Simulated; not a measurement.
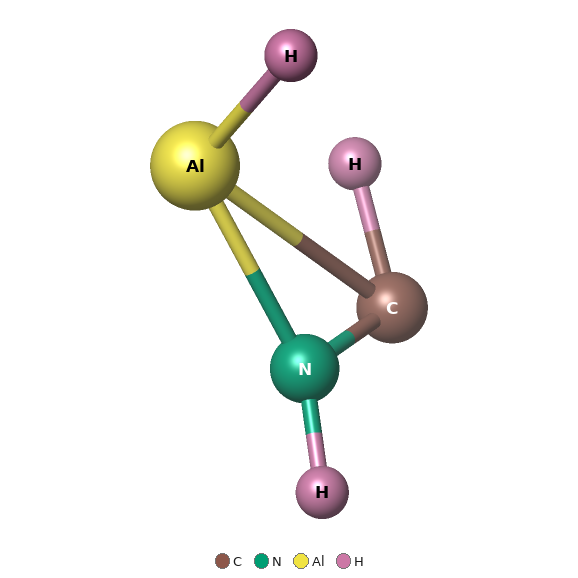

State: neutral, doublet. Computed geometry: PBE0-D4/def2-TZVP optimisation. No frequency run is at hand to confirm it as a minimum. Level of theory: UKS PBE0-D4/def2-TZVP.

What does the calculation give?

The species is CH₃AlN.
- dipole moment: 2.07 D
- ⟨S²⟩ of the determinant: 0.756

Run time: the PBE0-D4/def2-TZVP run behind this (6 atoms in its input) took 2 min of wall time on 2 threads of Intel Xeon Platinum 8259CL. The host was shared, and the program was a development build.
